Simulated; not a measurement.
# RuN2: one candidate structure, part 2 of 3

Aim: relax RuN2 from this start, MgGa2 type (P6_3/mmc, No. 194), and see where it ends.

DFT PBE, scalar-relativistic, plane waves, PAW. Earlier steps stand in the parts before.

**3. A loose first relaxation**

input.yaml reads:

```yaml
crystal:
  lattice:
    - [3.4315522157, 0.0, 0.0]
    - [-1.7157761079, 2.9718113932, 0.0]
    - [0.0, 0.0, 5.5167150766]
  atoms:
    - { symbol: Ru, position: [0.0, 0.0, 0.25] }
    - { symbol: Ru, position: [0.0, 0.0, 0.75] }
    - { symbol: "N", position: [0.3333333333, 0.6666666667, 0.45] }
    - { symbol: "N", position: [0.6666666667, 0.3333333333, 0.95] }
    - { symbol: "N", position: [0.3333333333, 0.6666666667, 0.05] }
    - { symbol: "N", position: [0.6666666667, 0.3333333333, 0.55] }
basis:
  ecutwfc: 420
kpoints:
  mp_grid: { grid: [6, 6, 4] }
hamiltonian:
  xc: pbe
scf:
  occupations: { method: gaussian, width: 0.1 }
  lower_state_search: "off"
output:
  forces: true
  stress: true
  eigenvalues: true
relax:
  adjacent_minimum: "off"
  f_tol: 0.04
  max_steps: 70
  cell: { stress_tol: 0.4 }
```

Launch:

```
dft run input.yaml --threads 1 --pin off --max-ram 2560MiB --backend cpu --events-out ev --progress --plain --runs-dir out
```

What it wrote:

```text
Warning: RAYON_NUM_THREADS=1 ignored (pool sized by the plan → 1); use --threads N
Engine: dft, x86_64-unknown-linux-gnu
Pseudopotentials: kind: paw
Pseudopotential: Ru, paw, valence charge 16, recommended cutoff 420 eV (normal), Ru.paw
Pseudopotential: N, paw, valence charge 5, recommended cutoff 420 eV (normal), N.paw
Functional definition: PBE
  parameter kappa = 0.804
  parameter beta = 0.06672455060314922
  exchange = pbe_x(kappa = kappa, mu = beta*pi^2/3)
  correlation = pbe_c(beta = beta)
Crystal: 6 atoms, lattice volume = 56.259 Å³
Basis set: ecut = 420 eV, 1099 PW (Γ), exchange–correlation on 48×48×80 points (8 copies of the dense FFT grid, shifted against one another)
Bands: 32, of which v1, the nominal top of the filled ones, is band 26 counted from 1 (25 counted from 0)
Symmetry: 24 space group operations
Space group: P63/mmc (ITA 194), of the structure as read, at distance tolerance 3.8e-5 Å
k-points: 21 of 144
Non-local potential: Ru, projectors of the file, l = 0: 3, l = 1: 2, l = 2: 2, l = 3: 1
Non-local potential: N, projectors of the file, l = 0: 2, l = 1: 2, l = 2: 1
PAW form: soft (Blöchl's): semilocal exchange-correlation on the pseudo side does not see the compensation charge
PAW one-centre angular grid: Ru, 590 points (default); XC on 64 Gauss nodes
PAW one-centre angular grid: N, 110 points (default); XC on 64 Gauss nodes
Initial density: superposition of atomic densities (neutral atoms: chi_scale 0, normalization atom), corrected by the library's trained network
Initial wavefunctions: pseudopotential atomic-orbital guess
Functional: x = pbe(κ = 0.804, μ = 0.2195149727645171), c = pbe(β = 0.06672455060314922)
SCF iter   1: F=—  HF=-13279.478739 eV  |F-HF|=—  |Δ(HF+E_count)|=         —  Δρ=1.63e-2  dr2=6.59e-2  ethr=1.77e-3  ⟨swp⟩=5.3  Hψ=2423  notcnv=0
preconditioner: auto → Kerker (q_TF=auto, 2.693 Å⁻¹)  [metal: Δε(μ)=0.028 eV  Ē_g=7.380 eV  σ=0.100 eV  W_gap=0.16  n_scr=22 (ndim 8)  ℏωp=29.7 eV  f_vac=0.000  D(μ)=5.49/eV (n_scr^D=66)]
SCF iter   2: F=—  HF=-13279.476347 eV  |F-HF|=—  |Δ(HF+E_count)|=   2.39e-3  Δρ=8.29e-3  dr2=1.50e-2  ethr=1.27e-4  ⟨swp⟩=1.0  Hψ=840  notcnv=0
SCF iter   3: F=—  HF=-13279.475779 eV  |F-HF|=—  |Δ(HF+E_count)|=   5.68e-4  Δρ=6.81e-4  dr2=1.29e-4  ethr=2.89e-5  ⟨swp⟩=1.6  Hψ=762  notcnv=0
SCF iter   4: F=—  HF=-13279.475820 eV  |F-HF|=—  |Δ(HF+E_count)|=   4.12e-5  Δρ=1.55e-4  dr2=7.48e-6  ethr=2.49e-7  ⟨swp⟩=2.2  Hψ=1156  notcnv=0
SCF iter   5: F=—  HF=-13279.475851 eV  |F-HF|=—  |Δ(HF+E_count)|=   3.03e-5  Δρ=3.82e-5  dr2=6.90e-7  ethr=1.44e-8  ⟨swp⟩=2.4  Hψ=1111  notcnv=0
SCF iter   6: F=-13279.475851 eV  HF=-13279.475851 eV  |F-HF|=8.04e-9  |Δ(HF+E_count)|=   3.71e-8  Δρ=8.91e-6  dr2=3.32e-8  ethr=1.92e-10  ⟨swp⟩=5.2  Hψ=2545  notcnv=0
SCF 1 converged in 6 iterations: F = -13279.475851 eV  dr2 = 3.32e-8
relax step   1: F+E_penalty+E_count = -13279.47585082 eV  Δ(F+E_penalty+E_count) = +0.000e0 eV  max|allowed force component| = 7.600e-1 eV/Å  Δτ_max = 0.0000 Å  P = -2.768 GPa  Ω = 56.259 Å³  (6 SCF iters, dr2 threshold 1.00e-7 eV, accepted)
[... from here on, the SCF cycles and remarks between the steps are left out ...]
relax step   2: F+E_penalty+E_count = -13279.59347212 eV  Δ(F+E_penalty+E_count) = -1.176e-1 eV  max|allowed force component| = 8.701e-1 eV/Å  Δτ_max = 0.0352 Å  P = -0.398 GPa  Ω = 56.002 Å³  energy of the carried Pulay correction = +9.216e-4 eV  (6 SCF iters, dr2 threshold 6.00e-7 eV, accepted)
relax step   3: F+E_penalty+E_count = -13279.78110738 eV  Δ(F+E_penalty+E_count) = -1.876e-1 eV  max|allowed force component| = 1.138e0 eV/Å  Δτ_max = 0.0440 Å  P = -1.336 GPa  Ω = 56.615 Å³  energy of the carried Pulay correction = -1.268e-3 eV  (6 SCF iters, dr2 threshold 6.00e-7 eV, accepted)
relax step   4: F+E_penalty+E_count = -13281.70206457 eV  Δ(F+E_penalty+E_count) = -1.921e0 eV  max|allowed force component| = 3.353e0 eV/Å  Δτ_max = 0.1913 Å  P = +1.608 GPa  Ω = 58.093 Å³  energy of the carried Pulay correction = -6.445e-3 eV  (7 SCF iters, dr2 threshold 6.00e-7 eV, accepted)
relax step   5: F+E_penalty+E_count = -13285.12570053 eV  Δ(F+E_penalty+E_count) = -3.424e0 eV  max|allowed force component| = 2.550e0 eV/Å  Δτ_max = 0.1970 Å  P = +21.098 GPa  Ω = 58.587 Å³  energy of the carried Pulay correction = -8.149e-3 eV  (7 SCF iters, dr2 threshold 6.00e-7 eV, accepted)
relax step   6: F+E_penalty+E_count = -13276.33617451 eV  Δ(F+E_penalty+E_count) = +8.790e0 eV  max|allowed force component| = 4.553e1 eV/Å  Δτ_max = 0.1955 Å  P = +96.532 GPa  Ω = 64.153 Å³  energy of the carried Pulay correction = -2.636e-2 eV  (7 SCF iters, dr2 threshold 6.00e-7 eV, rejected (line search))
relax step   7: F+E_penalty+E_count = -13285.59806335 eV  Δ(F+E_penalty+E_count) = -4.724e-1 eV  max|allowed force component| = 2.430e0 eV/Å  Δτ_max = 0.0188 Å  P = +9.114 GPa  Ω = 61.799 Å³  energy of the carried Pulay correction = -1.886e-2 eV  (9 SCF iters, accepted)
relax step   8: F+E_penalty+E_count = -13285.95877730 eV  Δ(F+E_penalty+E_count) = -3.607e-1 eV  max|allowed force component| = 1.455e0 eV/Å  Δτ_max = 0.0306 Å  P = +1.062 GPa  Ω = 65.470 Å³  energy of the carried Pulay correction = -3.042e-2 eV  (7 SCF iters, dr2 threshold 6.00e-7 eV, accepted)
relax step   9: F+E_penalty+E_count = -13286.05595109 eV  Δ(F+E_penalty+E_count) = -9.717e-2 eV  max|allowed force component| = 1.368e-1 eV/Å  Δτ_max = 0.0298 Å  P = +0.415 GPa  Ω = 67.598 Å³  energy of the carried Pulay correction = -3.681e-2 eV  (6 SCF iters, dr2 threshold 6.00e-7 eV, accepted)
relax step  10: F+E_penalty+E_count = -13286.06043889 eV  Δ(F+E_penalty+E_count) = -4.488e-3 eV  max|allowed force component| = 4.073e-2 eV/Å  Δτ_max = 0.0022 Å  P = +0.030 GPa  Ω = 67.744 Å³  energy of the carried Pulay correction = -3.724e-2 eV  (6 SCF iters, dr2 threshold 6.00e-7 eV, accepted)
relax step  11: F+E_penalty+E_count = -13286.06087081 eV  Δ(F+E_penalty+E_count) = -4.319e-4 eV  max|allowed force component| = 1.713e-3 eV/Å  Δτ_max = 0.0005 Å  P = -0.014 GPa  Ω = 67.749 Å³  energy of the carried Pulay correction = -3.725e-2 eV  (6 SCF iters, dr2 threshold 6.00e-7 eV, accepted)
relax step  12: F+E_penalty+E_count = -13286.25698566 eV  Δ(F+E_penalty+E_count) = -1.961e-1 eV  max|allowed force component| = 2.081e-1 eV/Å  Δτ_max = 0.0000 Å  P = +3.382 GPa  Ω = 67.749 Å³  stress off target by 6.76e0 GPa  SCF on the basis re-selected at this cell (its energy is not comparable with the rows above)  (6 SCF iters)
relax step  13: F+E_penalty+E_count = -13286.36233528 eV  Δ(F+E_penalty+E_count) = -1.053e-1 eV  max|allowed force component| = 1.200e-1 eV/Å  Δτ_max = 0.0198 Å  P = +2.006 GPa  Ω = 69.826 Å³  energy of the carried Pulay correction = -6.568e-3 eV  (6 SCF iters, dr2 threshold 6.00e-7 eV, accepted)
relax step  14: F+E_penalty+E_count = -13286.42089182 eV  Δ(F+E_penalty+E_count) = -5.856e-2 eV  max|allowed force component| = 1.774e-1 eV/Å  Δτ_max = 0.0197 Å  P = +1.754 GPa  Ω = 71.825 Å³  energy of the carried Pulay correction = -1.475e-2 eV  (6 SCF iters, dr2 threshold 6.00e-7 eV, accepted)
relax step  15: F+E_penalty+E_count = -13286.43971966 eV  Δ(F+E_penalty+E_count) = -1.883e-2 eV  max|allowed force component| = 1.096e-1 eV/Å  Δτ_max = 0.0127 Å  P = -1.360 GPa  Ω = 74.361 Å³  energy of the carried Pulay correction = -2.889e-2 eV  (7 SCF iters, dr2 threshold 6.00e-7 eV, accepted)
relax step  16: F+E_penalty+E_count = -13286.43584904 eV  Δ(F+E_penalty+E_count) = +3.871e-3 eV  max|allowed force component| = 5.309e-1 eV/Å  Δτ_max = 0.0143 Å  P = +2.533 GPa  Ω = 74.313 Å³  energy of the carried Pulay correction = -2.645e-2 eV  (7 SCF iters, dr2 threshold 6.00e-7 eV, rejected (line search))
relax step  17: F+E_penalty+E_count = -13286.45304742 eV  Δ(F+E_penalty+E_count) = -1.333e-2 eV  max|allowed force component| = 5.808e-3 eV/Å  Δτ_max = 0.0047 Å  P = -0.095 GPa  Ω = 74.322 Å³  energy of the carried Pulay correction = -2.767e-2 eV  (10 SCF iters, accepted)
relax step  18: F+E_penalty+E_count = -13286.54404408 eV  Δ(F+E_penalty+E_count) = -9.100e-2 eV  max|allowed force component| = 1.316e-1 eV/Å  Δτ_max = 0.0000 Å  P = +0.799 GPa  Ω = 74.322 Å³  stress off target by 3.14e0 GPa  SCF on the basis re-selected at this cell (its energy is not comparable with the rows above)  (7 SCF iters)
relax step  19: F+E_penalty+E_count = -13286.57422587 eV  Δ(F+E_penalty+E_count) = -3.018e-2 eV  max|allowed force component| = 1.037e-1 eV/Å  Δτ_max = 0.0067 Å  P = +0.990 GPa  Ω = 75.127 Å³  energy of the carried Pulay correction = -1.737e-3 eV  (6 SCF iters, dr2 threshold 6.00e-7 eV, accepted)
relax step  20: F+E_penalty+E_count = -13286.60964699 eV  Δ(F+E_penalty+E_count) = -3.542e-2 eV  max|allowed force component| = 5.030e-2 eV/Å  Δτ_max = 0.0117 Å  P = +1.168 GPa  Ω = 76.645 Å³  energy of the carried Pulay correction = -6.142e-3 eV  (7 SCF iters, dr2 threshold 6.00e-7 eV, accepted)
relax step  21: F+E_penalty+E_count = -13286.63959798 eV  Δ(F+E_penalty+E_count) = -2.995e-2 eV  max|allowed force component| = 6.318e-2 eV/Å  Δτ_max = 0.0109 Å  P = +0.585 GPa  Ω = 78.581 Å³  energy of the carried Pulay correction = -1.297e-2 eV  (7 SCF iters, dr2 threshold 6.00e-7 eV, accepted)
relax step  22: F+E_penalty+E_count = -13286.64113175 eV  Δ(F+E_penalty+E_count) = -1.534e-3 eV  max|allowed force component| = 8.631e-2 eV/Å  Δτ_max = 0.0148 Å  P = +0.507 GPa  Ω = 80.886 Å³  energy of the carried Pulay correction = -2.375e-2 eV  (7 SCF iters, dr2 threshold 6.00e-7 eV, accepted)
relax step  23: F+E_penalty+E_count = -13286.63961519 eV  Δ(F+E_penalty+E_count) = +1.517e-3 eV  max|allowed force component| = 5.162e-3 eV/Å  Δτ_max = 0.0010 Å  P = -0.393 GPa  Ω = 81.124 Å³  energy of the carried Pulay correction = -2.546e-2 eV  (5 SCF iters, dr2 threshold 6.00e-7 eV, accepted)
relax step  24: F+E_penalty+E_count = -13286.64189247 eV  Δ(F+E_penalty+E_count) = -2.277e-3 eV  max|allowed force component| = 1.290e-2 eV/Å  Δτ_max = 0.0010 Å  P = -0.016 GPa  Ω = 80.827 Å³  energy of the carried Pulay correction = -2.362e-2 eV  (6 SCF iters, dr2 threshold 6.00e-7 eV, accepted)
relax step  25: F+E_penalty+E_count = -13286.69310591 eV  Δ(F+E_penalty+E_count) = -5.121e-2 eV  max|allowed force component| = 7.819e-2 eV/Å  Δτ_max = 0.0000 Å  P = +0.337 GPa  Ω = 80.827 Å³  stress off target by 1.28e0 GPa  SCF on the basis re-selected at this cell (its energy is not comparable with the rows above)  (7 SCF iters)
relax step  26: F+E_penalty+E_count = -13286.70551439 eV  Δ(F+E_penalty+E_count) = -1.241e-2 eV  max|allowed force component| = 4.516e-2 eV/Å  Δτ_max = 0.0104 Å  P = +0.300 GPa  Ω = 82.647 Å³  energy of the carried Pulay correction = -4.793e-3 eV  (6 SCF iters, dr2 threshold 6.00e-7 eV, accepted)
relax step  27: F+E_penalty+E_count = -13286.71015025 eV  Δ(F+E_penalty+E_count) = -4.636e-3 eV  max|allowed force component| = 6.535e-2 eV/Å  Δτ_max = 0.0143 Å  P = +0.405 GPa  Ω = 85.185 Å³  energy of the carried Pulay correction = -1.328e-2 eV  (6 SCF iters, dr2 threshold 6.00e-7 eV, accepted)
relax step  28: F+E_penalty+E_count = -13286.70566682 eV  Δ(F+E_penalty+E_count) = +4.483e-3 eV  max|allowed force component| = 3.771e-2 eV/Å  Δτ_max = 0.0079 Å  P = +0.140 GPa  Ω = 86.868 Å³  energy of the carried Pulay correction = -2.021e-2 eV  (6 SCF iters, dr2 threshold 6.00e-7 eV, accepted)
relax step  29: F+E_penalty+E_count = -13286.73439633 eV  Δ(F+E_penalty+E_count) = -2.873e-2 eV  max|allowed force component| = 1.427e-2 eV/Å  Δτ_max = 0.0000 Å  P = +0.231 GPa  Ω = 86.868 Å³  stress off target by 6.37e-1 GPa  SCF on the basis re-selected at this cell (its energy is not comparable with the rows above)  (7 SCF iters)
relax step  30: F+E_penalty+E_count = -13286.73500260 eV  Δ(F+E_penalty+E_count) = -6.063e-4 eV  max|allowed force component| = 2.343e-2 eV/Å  Δτ_max = 0.0091 Å  P = +0.216 GPa  Ω = 88.754 Å³  energy of the carried Pulay correction = -4.761e-3 eV  (6 SCF iters, dr2 threshold 6.00e-7 eV, accepted)
relax step  31: F+E_penalty+E_count = -13286.72957529 eV  Δ(F+E_penalty+E_count) = +5.427e-3 eV  max|allowed force component| = 3.458e-2 eV/Å  Δτ_max = 0.0114 Å  P = +0.102 GPa  Ω = 91.282 Å³  energy of the carried Pulay correction = -1.271e-2 eV  (6 SCF iters, dr2 threshold 4.79e-7 eV, accepted)
relax step  32: F+E_penalty+E_count = -13286.74474518 eV  Δ(F+E_penalty+E_count) = -1.517e-2 eV  max|allowed force component| = 2.640e-2 eV/Å  Δτ_max = 0.0000 Å  P = +0.117 GPa  Ω = 91.282 Å³  stress off target by 3.40e-1 GPa  SCF on the basis re-selected at this cell (its energy is not comparable with the rows above)  (6 SCF iters)
basis re-selected at this cell: Δ(F+E_penalty+E_count) = -1.517e-2 eV, ΔP = +0.015 GPa vs the last step (what re-selecting the basis moved, of the pressure what is left beyond the Pulay correction that the steps carried, after the strain that the cell walked since its last selection, with what the two solves' SCF thresholds leave and, on support functions, any second-order correction that the steps lacked; it is no measure of the basis error at this ecutwfc). The dense FFT grid was sized anew with the basis: this SCF ran on 24×24×64 points, the steps before it on 24×24×60, so part of this shift can come from that change (see relax.cell in the input reference). This SCF's stress stands 3.40e-1 GPa from its target on what of the cell is left free (relax.cell.stress_tol is 4.00e-1 GPa) and its largest allowed force component is 2.64e-2 eV/Å (relax.f_tol is 4.00e-2 eV/Å): within both
SCF converged after 6 iterations
Free energy (F): -13286.744745 eV
Harris-Foulkes:  -13286.744745 eV  (|F-HF|=2.74e-9)
Internal energy: -13286.698531 eV  (E = F + TS)
E sigma→0 (E₀):  -13286.721638 eV
Entropy (-TS):   -0.046214 eV (-7.702 meV/atom)
Fermi energy:    7.848672 eV
--- Per-component energies (eV) ---
  E_band       = -642.231010
  E_kinetic    = 1540.338596
  E_local      = -6605.817250  (includes V_loc(G=0)·N_el)
  E_nonlocal   = 877.584463
  E_hartree    = 2419.319020
  E_xc         = -613.500518
  E_vxc        = -773.035641  (∫ρ·V_xc dr)
  E_paw        = -7430.561350  (= ΣΔE_a)
  E_vpaw       = -519.936702  (= ΣTr[D̂ρ^β])
  E_aug_tail   = 0.000144  (compensation charges beyond the density's cutoff)
  E_ewald      = -3474.061635
  E_smearing   = -0.046214  (= −TS)
  E_closure    = 0.000000  (closes the sum)
  Σ components = -13286.744745   (vs F -13286.744745, Δ=0.00e0)
--- Forces (eV/Å), atoms counted from 1 ---
  atom   1  Ru     0.00000000    -0.00000000     0.00000000
  atom   2  Ru    -0.00000000     0.00000000    -0.00000000
  atom   3  N     -0.00000000    -0.00000000     0.02640142
  atom   4  N      0.00000000     0.00000000     0.02640142
  atom   5  N     -0.00000000    -0.00000000    -0.02640142
  atom   6  N      0.00000000     0.00000000    -0.02640142
  max |Σ_I F_I| component: 2.78e-16 eV/Å
--- Stress (GPa, compression-positive) ---
        0.004901      -0.000000      -0.000000
       -0.000000       0.004901       0.000000
       -0.000000       0.000000       0.339757
  P = ⅓ Tr σ = 0.1165 GPa (1.165 kbar)
--- Band table (eV; the first three rows and the last of 21) ---
  k-point 0: bands = ["-65.2285", "-65.2285", "-35.5074", "-35.5074", "-35.5074", "-35.5074", "-34.7389", "-34.7385", "-13.5923", "-13.5815", "-3.0591", "-2.7967", "-0.4466", "-0.4466", "-0.4385", "-0.4385", "1.5432", "2.2488", "4.9106", "4.9106", "4.9271", "4.9271", "7.4802", "7.5349", "10.3832", "10.3832", "10.4544", "10.4544", "10.7110", "10.7110", "10.7198", "10.7198"]
[... 3 lines left out ...]
--- Relaxed structure (27 steps of the walk, 25 accepted, 5 SCFs on fresh bases) ---
  F+E_penalty+E_count = -13286.74474518 eV   max|allowed force component| = 2.640e-2 eV/Å   (the final SCF, on the basis selected at the relaxed cell)
  cell:  # Å, volume = 91.2825 Å³
    - [3.365763031009596, 2.83140404084878e-11, 6.065475214450871e-33]
    - [-1.6828815155293189, 2.9148362879586647, -8.248250653542511e-33]
    - [9.751126154963368e-33, -9.681805352913865e-33, 9.304428901168919]
  atoms:
    - { symbol: Ru, position: [9.669937430098294e-32, 5.435113582127483e-32, 0.25] }
    - { symbol: Ru, position: [1.6988681154732958e-32, -7.863200890183293e-33, 0.7499999999999999] }
    - { symbol: N, position: [0.3333333333333333, 0.6666666666666666, 0.32282211305829756] }
    - { symbol: N, position: [0.6666666666666667, 0.33333333333333326, 0.8228221130582979] }
    - { symbol: N, position: [0.3333333333333333, 0.6666666666666666, 0.17717788694170225] }
    - { symbol: N, position: [0.6666666666666667, 0.33333333333333326, 0.6771778869417021] }
```

It took 3 min on 1 thread of Intel Xeon at 2.50GHz (Skylake/Cascade Lake), shared host; peak memory 0.4 GiB.

Step by step:

```
step  energy from step 1 (eV/cell)  largest force component (eV/Å)  pressure (GPa)  volume (Å³)
   1                        0.0000                          0.7600           -2.77        56.26
   2                       -0.1176                          0.8701           -0.40        56.00
   3                       -0.3053                          1.1382           -1.34        56.62
   4                       -2.2262                          3.3527            1.61        58.09
   5                       -5.6499                          2.5504           21.10        58.59
   6                        3.1397                         45.5260           96.53        64.15
   7                       -6.1222                          2.4298            9.11        61.80
   8                       -6.4829                          1.4553            1.06        65.47
   9                       -6.5801                          0.1368            0.42        67.60
  10                       -6.5846                          0.0407            0.03        67.74
  11                       -6.5850                          0.0017           -0.01        67.75
  12                       -6.7811                          0.2081            3.38        67.75
  13                       -6.8865                          0.1200            2.01        69.83
  14                       -6.9450                          0.1774            1.75        71.82
  15                       -6.9639                          0.1096           -1.36        74.36
  16                       -6.9600                          0.5309            2.53        74.31
  17                       -6.9772                          0.0058           -0.09        74.32
  18                       -7.0682                          0.1316            0.80        74.32
  19                       -7.0984                          0.1037            0.99        75.13
  20                       -7.1338                          0.0503            1.17        76.64
  21                       -7.1637                          0.0632            0.58        78.58
  22                       -7.1653                          0.0863            0.51        80.89
  23                       -7.1638                          0.0052           -0.39        81.12
  24                       -7.1660                          0.0129           -0.02        80.83
  25                       -7.2173                          0.0782            0.34        80.83
  26                       -7.2297                          0.0452            0.30        82.65
  27                       -7.2343                          0.0654            0.41        85.18
  28                       -7.2298                          0.0377            0.14        86.87
  29                       -7.2585                          0.0143            0.23        86.87
  30                       -7.2592                          0.0234            0.22        88.75
  31                       -7.2537                          0.0346            0.10        91.28
  32                       -7.2689                          0.0264            0.12        91.28
```

Step 1 is the start. Steps 12, 18, 25, 29, 32 each repeat the geometry before them on a plane-wave basis chosen anew, so the energy can jump there without any move. Steps 6, 16 were tried and not accepted. The walk judges its steps with a correction for the finite basis (Pulay term) that this column leaves out, so accepted steps can climb here and lower ones be refused.

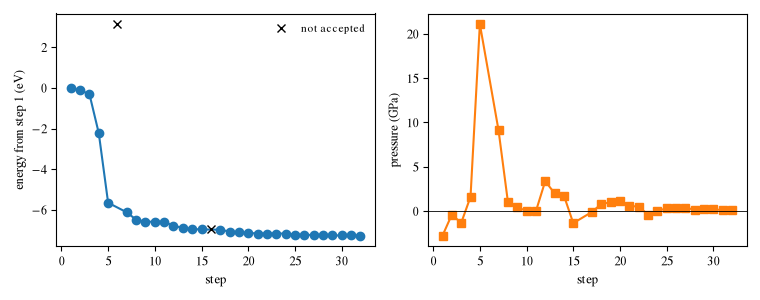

Energy and pressure along the relaxation.

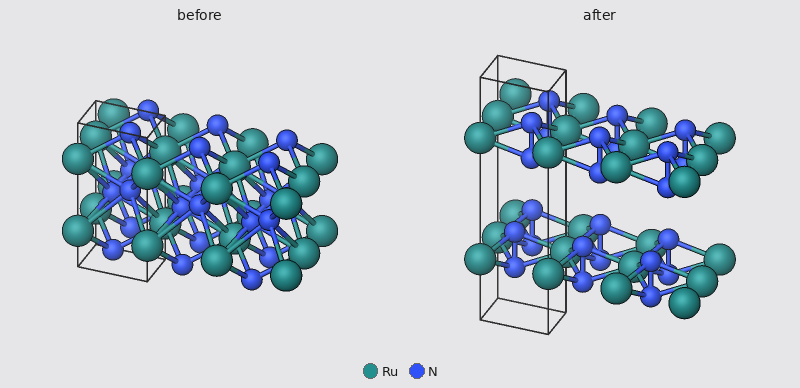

The structure before (left) and after (right) the relaxation, drawn at the same scale.

|  | before | after | change |
| --- | --- | --- | --- |
| a (Å) | 3.432 | 3.366 | -1.9 % |
| b (Å) | 3.432 | 3.366 | -1.9 % |
| c (Å) | 5.517 | 9.304 | +68.7 % |
| volume (Å³/atom) | 9.38 | 15.21 | +62.3 % |
| shortest distance (Å) | 2.057 | 1.355 | -34.1 % |
| space group (0.01 Å) | P6_3/mmc | P6_3/mmc | same |

The end holds layers, chains or molecules that no bond joins, and this functional has no dispersion term, so the space between them comes out too large.

The run keeps the 24 symmetry operations of the start, so it could not have lowered the symmetry.

(Part 2 of 3 ends here.)
